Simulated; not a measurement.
## AlBH$_{6}$O$_{2}$: molecular dynamics (part 1 of 5)

System: AlBH$_{6}$O$_{2}$.
Method: RKS PBE0/6-31G*.

It belongs to a series of runs on one base structure; here: dynamics from the highest image of the converged band. Figures and captions count atoms from 1; the log counts them from 0 in places.

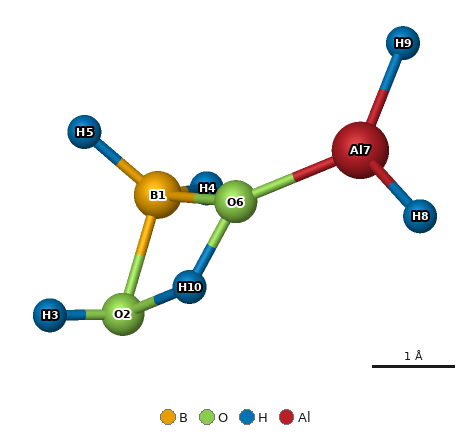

Fig. 1: The starting structure (ball-and-stick view, seen at an oblique angle; atoms are numbered from 1 in the order of the input). Sticks mark near contacts. Bond lengths as drawn: Al–H 1.58 Å, Al–O 1.73 Å, B–H 1.20 to 1.21 Å, B–O 1.56 Å and H–O 0.97 to 1.25 Å.

### Input file
```yaml
crystal:
  periodic: [false, false, false]
  atoms:
    - { symbol: B, position_ang: [-0.165202, 0.493332, 0.24864] }
    - { symbol: O, position_ang: [-0.342039, -0.87941, 0.969588] }
    - { symbol: H, position_ang: [-1.276971, -1.126103, 0.974139] }
    - { symbol: H, position_ang: [0.808157, 0.491204, -0.460336] }
    - { symbol: H, position_ang: [-1.206375, 0.891269, -0.216017] }
    - { symbol: O, position_ang: [0.128308, 1.139625, 1.639793] }
    - { symbol: Al, position_ang: [1.096847, 2.415339, 2.292615] }
    - { symbol: H, position_ang: [1.394104, 2.310985, 3.845891] }
    - { symbol: H, position_ang: [1.571617, 3.574038, 1.325079] }
    - { symbol: H, position_ang: [-0.106548, -0.016078, 1.845406] }
basis:
  gaussian: { orbitals: "6-31G*" }
hamiltonian:
  xc: pbe0
md:
  timestep: 0.5
  n_steps: 170
  ensemble: nve
  temperature: 300.0
  initial_velocities: maxwell_boltzmann
  seed: 8486
```

Hardware: 1 thread of Arm Neoverse V2, 24 GiB of memory available, shared host.

Command:
```bash
dft run input.yaml --threads 1 --pin off --max-ram 2048MiB --backend cpu --events-out ev --progress --plain --runs-dir out
```

### The program's output
```
Engine: dft, aarch64-unknown-linux-gnu
Functional definition: PBE0
  parameter a = 0.25
  parameter kappa = 0.804
  parameter beta = 0.06672455060314922
  exchange = (1 - a)*pbe_x(kappa = kappa, mu = beta*pi^2/3) + a*exact_x
  correlation = pbe_c(beta = beta)
812 factors; integrals over basis functions are off by at most 5.3e-4 eV
mean field evaluation 1: about -11451.6577 eV, gradient 5.4e1 eV
mean field evaluation 2: about -11442.3729 eV, gradient 8.8e1 eV
mean field evaluation 4: about -11456.7327 eV, gradient 5.8e0 eV
mean field evaluation 8: about -11456.8126 eV, gradient 5.6e-2 eV
mean field -11456.81264707 eV, -421.0300990732 hartree, gradient 7.1e-6 eV, S^2 0.000000; 0 other end points of the search recorded, 0 dependent functions left out
the calculation of the forces begins
reference -11456.81267977 eV, -421.0301002748 hartree; 20, 20 occupied and 56, 56 virtual orbitals, 812 factors
md step     0: t =     0.00 fs  T =   300.0 K  F+E_penalty+E_count = -11456.81264707 eV  E_kin = 0.310224 eV  conserved = -11456.50242307 eV  (24 SCF iters)
these checks for a lower state are left out or cut short: starts, cluster_reference, orbital_swaps, neighbouring_geometries, increment
812 factors; integrals over basis functions are off by at most 5.4e-4 eV
mean field evaluation 16: about -11456.7761 eV, gradient 9.3e-1 eV
mean field -11456.80372151 eV, -421.0297710651 hartree, gradient 7.9e-5 eV, S^2 0.000000; 0 other end points of the search recorded, 0 dependent functions left out
the calculation of the forces begins
reference -11456.80375421 eV, -421.0297722666 hartree; 20, 20 occupied and 56, 56 virtual orbitals, 812 factors
md step     1: t =     0.50 fs  T =   291.6 K  F+E_penalty+E_count = -11456.80372151 eV  E_kin = 0.301567 eV  conserved = -11456.50215456 eV  (26 SCF iters)
[... from here on the SCF iterations and repeated set-up lines of each step are left out, up to the last step ...]
md step     2: t =     1.00 fs  T =   269.2 K  F+E_penalty+E_count = -11456.78013135 eV  E_kin = 0.278419 eV  conserved = -11456.50171257 eV  (26 SCF iters)
md step     3: t =     1.50 fs  T =   239.0 K  F+E_penalty+E_count = -11456.74840433 eV  E_kin = 0.247168 eV  conserved = -11456.50123615 eV  (26 SCF iters)
md step     4: t =     2.00 fs  T =   207.8 K  F+E_penalty+E_count = -11456.71575823 eV  E_kin = 0.214902 eV  conserved = -11456.50085582 eV  (26 SCF iters)
md step     5: t =     2.50 fs  T =   181.2 K  F+E_penalty+E_count = -11456.68805068 eV  E_kin = 0.187405 eV  conserved = -11456.50064521 eV  (26 SCF iters)
md step     6: t =     3.00 fs  T =   162.5 K  F+E_penalty+E_count = -11456.66860173 eV  E_kin = 0.168007 eV  conserved = -11456.50059451 eV  (23 SCF iters)
md step     7: t =     3.50 fs  T =   152.4 K  F+E_penalty+E_count = -11456.65827957 eV  E_kin = 0.157644 eV  conserved = -11456.50063543 eV  (23 SCF iters)
md step     8: t =     4.00 fs  T =   150.7 K  F+E_penalty+E_count = -11456.65649025 eV  E_kin = 0.155792 eV  conserved = -11456.50069855 eV  (26 SCF iters)
md step     9: t =     4.50 fs  T =   156.1 K  F+E_penalty+E_count = -11456.66222723 eV  E_kin = 0.161471 eV  conserved = -11456.50075658 eV  (26 SCF iters)
md step    10: t =     5.00 fs  T =   168.0 K  F+E_penalty+E_count = -11456.67451771 eV  E_kin = 0.173688 eV  conserved = -11456.50082930 eV  (26 SCF iters)
md step    11: t =     5.50 fs  T =   184.9 K  F+E_penalty+E_count = -11456.69216740 eV  E_kin = 0.191209 eV  conserved = -11456.50095880 eV  (26 SCF iters)
md step    12: t =     6.00 fs  T =   205.0 K  F+E_penalty+E_count = -11456.71315994 eV  E_kin = 0.211982 eV  conserved = -11456.50117751 eV  (26 SCF iters)
md step    13: t =     6.50 fs  T =   225.0 K  F+E_penalty+E_count = -11456.73419896 eV  E_kin = 0.232716 eV  conserved = -11456.50148308 eV  (25 SCF iters)
md step    14: t =     7.00 fs  T =   240.8 K  F+E_penalty+E_count = -11456.75079549 eV  E_kin = 0.248974 eV  conserved = -11456.50182148 eV  (26 SCF iters)
md step    15: t =     7.50 fs  T =   247.6 K  F+E_penalty+E_count = -11456.75814551 eV  E_kin = 0.256060 eV  conserved = -11456.50208536 eV  (26 SCF iters)
md step    16: t =     8.00 fs  T =   242.4 K  F+E_penalty+E_count = -11456.75279981 eV  E_kin = 0.250663 eV  conserved = -11456.50213669 eV  (26 SCF iters)
md step    17: t =     8.50 fs  T =   225.2 K  F+E_penalty+E_count = -11456.73473157 eV  E_kin = 0.232864 eV  conserved = -11456.50186755 eV  (26 SCF iters)
md step    18: t =     9.00 fs  T =   200.7 K  F+E_penalty+E_count = -11456.70884977 eV  E_kin = 0.207561 eV  conserved = -11456.50128911 eV  (25 SCF iters)
md step    19: t =     9.50 fs  T =   178.0 K  F+E_penalty+E_count = -11456.68464885 eV  E_kin = 0.184055 eV  conserved = -11456.50059394 eV  (26 SCF iters)
md step    20: t =    10.00 fs  T =   167.4 K  F+E_penalty+E_count = -11456.67317343 eV  E_kin = 0.173067 eV  conserved = -11456.50010610 eV  (25 SCF iters)
md step    21: t =    10.50 fs  T =   176.0 K  F+E_penalty+E_count = -11456.68212973 eV  E_kin = 0.182028 eV  conserved = -11456.50010149 eV  (26 SCF iters)
md step    22: t =    11.00 fs  T =   204.2 K  F+E_penalty+E_count = -11456.71179867 eV  E_kin = 0.211183 eV  conserved = -11456.50061596 eV  (26 SCF iters)
md step    23: t =    11.50 fs  T =   244.8 K  F+E_penalty+E_count = -11456.75450477 eV  E_kin = 0.253094 eV  conserved = -11456.50141068 eV  (26 SCF iters)
md step    24: t =    12.00 fs  T =   286.3 K  F+E_penalty+E_count = -11456.79813940 eV  E_kin = 0.296012 eV  conserved = -11456.50212704 eV  (26 SCF iters)
md step    25: t =    12.50 fs  T =   318.2 K  F+E_penalty+E_count = -11456.83153583 eV  E_kin = 0.329045 eV  conserved = -11456.50249077 eV  (26 SCF iters)
md step    26: t =    13.00 fs  T =   334.9 K  F+E_penalty+E_count = -11456.84869518 eV  E_kin = 0.346272 eV  conserved = -11456.50242343 eV  (26 SCF iters)
md step    27: t =    13.50 fs  T =   336.6 K  F+E_penalty+E_count = -11456.85011949 eV  E_kin = 0.348087 eV  conserved = -11456.50203291 eV  (26 SCF iters)
md step    28: t =    14.00 fs  T =   328.6 K  F+E_penalty+E_count = -11456.84130587 eV  E_kin = 0.339777 eV  conserved = -11456.50152837 eV  (26 SCF iters)
md step    29: t =    14.50 fs  T =   317.7 K  F+E_penalty+E_count = -11456.82964070 eV  E_kin = 0.328526 eV  conserved = -11456.50111448 eV  (26 SCF iters)
md step    30: t =    15.00 fs  T =   309.8 K  F+E_penalty+E_count = -11456.82131075 eV  E_kin = 0.320407 eV  conserved = -11456.50090340 eV  (26 SCF iters)
md step    31: t =    15.50 fs  T =   308.2 K  F+E_penalty+E_count = -11456.81955662 eV  E_kin = 0.318669 eV  conserved = -11456.50088769 eV  (25 SCF iters)
md step    32: t =    16.00 fs  T =   313.1 K  F+E_penalty+E_count = -11456.82471188 eV  E_kin = 0.323734 eV  conserved = -11456.50097823 eV  (26 SCF iters)
md step    33: t =    16.50 fs  T =   323.4 K  F+E_penalty+E_count = -11456.83548715 eV  E_kin = 0.334413 eV  conserved = -11456.50107377 eV  (25 SCF iters)
md step    34: t =    17.00 fs  T =   337.9 K  F+E_penalty+E_count = -11456.85049384 eV  E_kin = 0.349384 eV  conserved = -11456.50110936 eV  (25 SCF iters)
md step    35: t =    17.50 fs  T =   356.1 K  F+E_penalty+E_count = -11456.86925597 eV  E_kin = 0.368185 eV  conserved = -11456.50107065 eV  (26 SCF iters)
md step    36: t =    18.00 fs  T =   378.6 K  F+E_penalty+E_count = -11456.89244856 eV  E_kin = 0.391459 eV  conserved = -11456.50098920 eV  (26 SCF iters)
md step    37: t =    18.50 fs  T =   406.6 K  F+E_penalty+E_count = -11456.92139296 eV  E_kin = 0.420456 eV  conserved = -11456.50093698 eV  (25 SCF iters)
md step    38: t =    19.00 fs  T =   440.9 K  F+E_penalty+E_count = -11456.95692434 eV  E_kin = 0.455915 eV  conserved = -11456.50100943 eV  (24 SCF iters)
md step    39: t =    19.50 fs  T =   480.3 K  F+E_penalty+E_count = -11456.99793292 eV  E_kin = 0.496650 eV  conserved = -11456.50128285 eV  (26 SCF iters)
md step    40: t =    20.00 fs  T =   520.7 K  F+E_penalty+E_count = -11457.04024376 eV  E_kin = 0.538486 eV  conserved = -11456.50175797 eV  (26 SCF iters)
md step    41: t =    20.50 fs  T =   555.5 K  F+E_penalty+E_count = -11457.07670183 eV  E_kin = 0.574382 eV  conserved = -11456.50231991 eV  (26 SCF iters)
md step    42: t =    21.00 fs  T =   576.6 K  F+E_penalty+E_count = -11457.09901804 eV  E_kin = 0.596265 eV  conserved = -11456.50275287 eV  (26 SCF iters)
md step    43: t =    21.50 fs  T =   578.6 K  F+E_penalty+E_count = -11457.10110547 eV  E_kin = 0.598290 eV  conserved = -11456.50281558 eV  (26 SCF iters)
md step    44: t =    22.00 fs  T =   561.2 K  F+E_penalty+E_count = -11457.08271330 eV  E_kin = 0.580352 eV  conserved = -11456.50236084 eV  (26 SCF iters)
md step    45: t =    22.50 fs  T =   531.9 K  F+E_penalty+E_count = -11457.05150137 eV  E_kin = 0.550036 eV  conserved = -11456.50146526 eV  (26 SCF iters)
md step    46: t =    23.00 fs  T =   504.0 K  F+E_penalty+E_count = -11457.02164296 eV  E_kin = 0.521158 eV  conserved = -11456.50048529 eV  (26 SCF iters)
md step    47: t =    23.50 fs  T =   491.6 K  F+E_penalty+E_count = -11457.00828797 eV  E_kin = 0.508365 eV  conserved = -11456.49992320 eV  (26 SCF iters)
md step    48: t =    24.00 fs  T =   502.8 K  F+E_penalty+E_count = -11457.02003517 eV  E_kin = 0.519927 eV  conserved = -11456.50010773 eV  (27 SCF iters)
md step    49: t =    24.50 fs  T =   534.9 K  F+E_penalty+E_count = -11457.05408456 eV  E_kin = 0.553145 eV  conserved = -11456.50093962 eV  (28 SCF iters)
md step    50: t =    25.00 fs  T =   576.1 K  F+E_penalty+E_count = -11457.09770387 eV  E_kin = 0.595742 eV  conserved = -11456.50196167 eV  (27 SCF iters)
md step    51: t =    25.50 fs  T =   611.5 K  F+E_penalty+E_count = -11457.13501457 eV  E_kin = 0.632328 eV  conserved = -11456.50268608 eV  (27 SCF iters)
md step    52: t =    26.00 fs  T =   630.1 K  F+E_penalty+E_count = -11457.15440631 eV  E_kin = 0.651540 eV  conserved = -11456.50286593 eV  (27 SCF iters)
md step    53: t =    26.50 fs  T =   628.5 K  F+E_penalty+E_count = -11457.15250553 eV  E_kin = 0.649963 eV  conserved = -11456.50254257 eV  (27 SCF iters)
md step    54: t =    27.00 fs  T =   611.0 K  F+E_penalty+E_count = -11457.13376468 eV  E_kin = 0.631822 eV  conserved = -11456.50194289 eV  (25 SCF iters)
md step    55: t =    27.50 fs  T =   585.8 K  F+E_penalty+E_count = -11457.10707722 eV  E_kin = 0.605732 eV  conserved = -11456.50134544 eV  (26 SCF iters)
md step    56: t =    28.00 fs  T =   561.4 K  F+E_penalty+E_count = -11457.08147967 eV  E_kin = 0.580513 eV  conserved = -11456.50096655 eV  (26 SCF iters)
md step    57: t =    28.50 fs  T =   543.4 K  F+E_penalty+E_count = -11457.06276309 eV  E_kin = 0.561877 eV  conserved = -11456.50088642 eV  (24 SCF iters)
md step    58: t =    29.00 fs  T =   533.0 K  F+E_penalty+E_count = -11457.05215731 eV  E_kin = 0.551113 eV  conserved = -11456.50104421 eV  (26 SCF iters)
md step    59: t =    29.50 fs  T =   527.9 K  F+E_penalty+E_count = -11457.04721866 eV  E_kin = 0.545927 eV  conserved = -11456.50129158 eV  (29 SCF iters)
md step    60: t =    30.00 fs  T =   524.8 K  F+E_penalty+E_count = -11457.04412201 eV  E_kin = 0.542657 eV  conserved = -11456.50146489 eV  (29 SCF iters)
md step    61: t =    30.50 fs  T =   521.0 K  F+E_penalty+E_count = -11457.04022590 eV  E_kin = 0.538781 eV  conserved = -11456.50144477 eV  (29 SCF iters)
md step    62: t =    31.00 fs  T =   517.1 K  F+E_penalty+E_count = -11457.03591829 eV  E_kin = 0.534708 eV  conserved = -11456.50121000 eV  (29 SCF iters)
md step    63: t =    31.50 fs  T =   516.4 K  F+E_penalty+E_count = -11457.03486577 eV  E_kin = 0.533982 eV  conserved = -11456.50088413 eV  (29 SCF iters)
md step    64: t =    32.00 fs  T =   523.5 K  F+E_penalty+E_count = -11457.04202708 eV  E_kin = 0.541313 eV  conserved = -11456.50071378 eV  (29 SCF iters)
md step    65: t =    32.50 fs  T =   540.6 K  F+E_penalty+E_count = -11457.05990226 eV  E_kin = 0.558981 eV  conserved = -11456.50092084 eV  (28 SCF iters)
md step    66: t =    33.00 fs  T =   564.5 K  F+E_penalty+E_count = -11457.08526763 eV  E_kin = 0.583753 eV  conserved = -11456.50151486 eV  (29 SCF iters)
md step    67: t =    33.50 fs  T =   586.9 K  F+E_penalty+E_count = -11457.10910958 eV  E_kin = 0.606859 eV  conserved = -11456.50225021 eV  (29 SCF iters)
md step    68: t =    34.00 fs  T =   597.2 K  F+E_penalty+E_count = -11457.12034237 eV  E_kin = 0.617561 eV  conserved = -11456.50278117 eV  (29 SCF iters)
md step    69: t =    34.50 fs  T =   588.2 K  F+E_penalty+E_count = -11457.11108055 eV  E_kin = 0.608226 eV  conserved = -11456.50285470 eV  (29 SCF iters)
md step    70: t =    35.00 fs  T =   559.1 K  F+E_penalty+E_count = -11457.08054960 eV  E_kin = 0.578139 eV  conserved = -11456.50241088 eV  (29 SCF iters)
md step    71: t =    35.50 fs  T =   516.8 K  F+E_penalty+E_count = -11457.03600369 eV  E_kin = 0.534413 eV  conserved = -11456.50159119 eV  (29 SCF iters)
md step    72: t =    36.00 fs  T =   473.6 K  F+E_penalty+E_count = -11456.99044799 eV  E_kin = 0.489751 eV  conserved = -11456.50069685 eV  (29 SCF iters)
md step    73: t =    36.50 fs  T =   442.7 K  F+E_penalty+E_count = -11456.95789510 eV  E_kin = 0.457809 eV  conserved = -11456.50008633 eV  (23 SCF iters)
md step    74: t =    37.00 fs  T =   433.1 K  F+E_penalty+E_count = -11456.94783656 eV  E_kin = 0.447821 eV  conserved = -11456.50001536 eV  (22 SCF iters)
md step    75: t =    37.50 fs  T =   445.7 K  F+E_penalty+E_count = -11456.96136861 eV  E_kin = 0.460868 eV  conserved = -11456.50050081 eV  (25 SCF iters)
md step    76: t =    38.00 fs  T =   473.5 K  F+E_penalty+E_count = -11456.99096113 eV  E_kin = 0.489649 eV  conserved = -11456.50131231 eV  (29 SCF iters)
md step    77: t =    38.50 fs  T =   504.7 K  F+E_penalty+E_count = -11457.02397366 eV  E_kin = 0.521876 eV  conserved = -11456.50209815 eV  (29 SCF iters)
md step    78: t =    39.00 fs  T =   527.5 K  F+E_penalty+E_count = -11457.04805399 eV  E_kin = 0.545503 eV  conserved = -11456.50255054 eV  (26 SCF iters)
md step    79: t =    39.50 fs  T =   535.2 K  F+E_penalty+E_count = -11457.05592242 eV  E_kin = 0.553401 eV  conserved = -11456.50252180 eV  (26 SCF iters)
md step    80: t =    40.00 fs  T =   527.6 K  F+E_penalty+E_count = -11457.04768166 eV  E_kin = 0.545603 eV  conserved = -11456.50207891 eV  (28 SCF iters)
md step    81: t =    40.50 fs  T =   510.9 K  F+E_penalty+E_count = -11457.02977439 eV  E_kin = 0.528287 eV  conserved = -11456.50148782 eV  (28 SCF iters)
md step    82: t =    41.00 fs  T =   493.0 K  F+E_penalty+E_count = -11457.01091687 eV  E_kin = 0.509834 eV  conserved = -11456.50108290 eV  (26 SCF iters)
md step    83: t =    41.50 fs  T =   479.7 K  F+E_penalty+E_count = -11456.99706824 eV  E_kin = 0.496017 eV  conserved = -11456.50105113 eV  (26 SCF iters)
md step    84: t =    42.00 fs  T =   471.3 K  F+E_penalty+E_count = -11456.98864193 eV  E_kin = 0.487341 eV  conserved = -11456.50130059 eV  (26 SCF iters)
md step    85: t =    42.50 fs  T =   464.5 K  F+E_penalty+E_count = -11456.98184070 eV  E_kin = 0.480287 eV  conserved = -11456.50155412 eV  (26 SCF iters)
md step    86: t =    43.00 fs  T =   455.7 K  F+E_penalty+E_count = -11456.97277291 eV  E_kin = 0.471202 eV  conserved = -11456.50157107 eV  (26 SCF iters)
md step    87: t =    43.50 fs  T =   444.7 K  F+E_penalty+E_count = -11456.96110825 eV  E_kin = 0.459811 eV  conserved = -11456.50129707 eV  (26 SCF iters)
md step    88: t =    44.00 fs  T =   435.3 K  F+E_penalty+E_count = -11456.95096578 eV  E_kin = 0.450098 eV  conserved = -11456.50086813 eV  (26 SCF iters)
md step    89: t =    44.50 fs  T =   433.6 K  F+E_penalty+E_count = -11456.94886587 eV  E_kin = 0.448347 eV  conserved = -11456.50051911 eV  (23 SCF iters)
md step    90: t =    45.00 fs  T =   444.5 K  F+E_penalty+E_count = -11456.96012755 eV  E_kin = 0.459671 eV  conserved = -11456.50045622 eV  (23 SCF iters)
md step    91: t =    45.50 fs  T =   468.9 K  F+E_penalty+E_count = -11456.98568393 eV  E_kin = 0.484931 eV  conserved = -11456.50075337 eV  (23 SCF iters)
md step    92: t =    46.00 fs  T =   502.5 K  F+E_penalty+E_count = -11457.02092638 eV  E_kin = 0.519600 eV  conserved = -11456.50132599 eV  (26 SCF iters)
md step    93: t =    46.50 fs  T =   536.7 K  F+E_penalty+E_count = -11457.05700435 eV  E_kin = 0.555019 eV  conserved = -11456.50198579 eV  (26 SCF iters)
md step    94: t =    47.00 fs  T =   562.1 K  F+E_penalty+E_count = -11457.08378032 eV  E_kin = 0.581261 eV  conserved = -11456.50251889 eV  (26 SCF iters)
md step    95: t =    47.50 fs  T =   571.0 K  F+E_penalty+E_count = -11457.09323949 eV  E_kin = 0.590501 eV  conserved = -11456.50273802 eV  (24 SCF iters)
md step    96: t =    48.00 fs  T =   560.8 K  F+E_penalty+E_count = -11457.08243520 eV  E_kin = 0.579905 eV  conserved = -11456.50252988 eV  (26 SCF iters)
md step    97: t =    48.50 fs  T =   535.0 K  F+E_penalty+E_count = -11457.05513612 eV  E_kin = 0.553209 eV  conserved = -11456.50192682 eV  (26 SCF iters)
md step    98: t =    49.00 fs  T =   502.8 K  F+E_penalty+E_count = -11457.02110617 eV  E_kin = 0.519945 eV  conserved = -11456.50116116 eV  (26 SCF iters)
md step    99: t =    49.50 fs  T =   475.6 K  F+E_penalty+E_count = -11456.99237906 eV  E_kin = 0.491784 eV  conserved = -11456.50059473 eV  (26 SCF iters)
md step   100: t =    50.00 fs  T =   461.5 K  F+E_penalty+E_count = -11456.97774542 eV  E_kin = 0.477241 eV  conserved = -11456.50050410 eV  (23 SCF iters)
md step   101: t =    50.50 fs  T =   462.0 K  F+E_penalty+E_count = -11456.97863781 eV  E_kin = 0.477750 eV  conserved = -11456.50088786 eV  (26 SCF iters)
md step   102: t =    51.00 fs  T =   471.6 K  F+E_penalty+E_count = -11456.98917614 eV  E_kin = 0.487696 eV  conserved = -11456.50148025 eV  (26 SCF iters)
md step   103: t =    51.50 fs  T =   481.8 K  F+E_penalty+E_count = -11457.00016005 eV  E_kin = 0.498213 eV  conserved = -11456.50194674 eV  (26 SCF iters)
md step   104: t =    52.00 fs  T =   485.5 K  F+E_penalty+E_count = -11457.00414390 eV  E_kin = 0.502059 eV  conserved = -11456.50208486 eV  (26 SCF iters)
md step   105: t =    52.50 fs  T =   480.3 K  F+E_penalty+E_count = -11456.99858409 eV  E_kin = 0.496681 eV  conserved = -11456.50190261 eV  (26 SCF iters)
```

Timing: the PBE0/6-31G* dynamics run behind this (10 atoms in its input) took 7 min on one thread of Arm Neoverse V2. The machine was shared, and the program was a development build.
